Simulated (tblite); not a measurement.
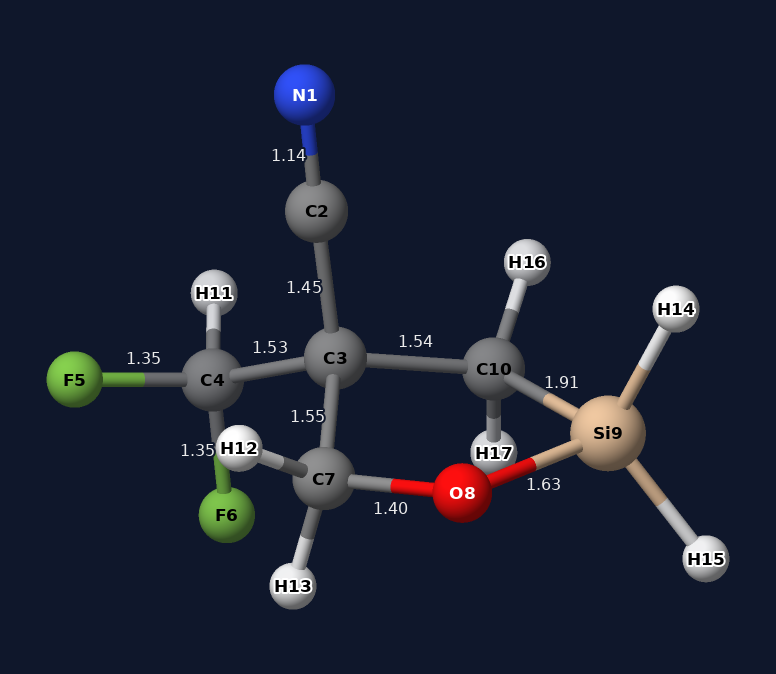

Bond lengths are marked in Å; every bond is drawn as one stick. The geometry was computed by an optimisation with GFN2-xTB. A GFN2-xTB frequency run at this geometry shows a minimum.

Which of the marked bonds are single, double, triple or aromatic?

Answer. N1–C2 triple; C2–C3 single; C3–C4 single; C3–C7 single; C3–C10 single; C4–F5 single; C4–F6 single; C7–O8 single; O8–Si9 single; Si9–C10 single.

Write the SMILES.

Answer. N#C[C@]1(C(F)F)CO[SiH2]C1

The GFN2-xTB harmonic vibrations run behind this (17 atoms in its input) took 0.72 s of wall time on one thread of Arm Neoverse V1, with a peak memory of 0.18 GiB. The host was shared with other jobs, which can slow a run.
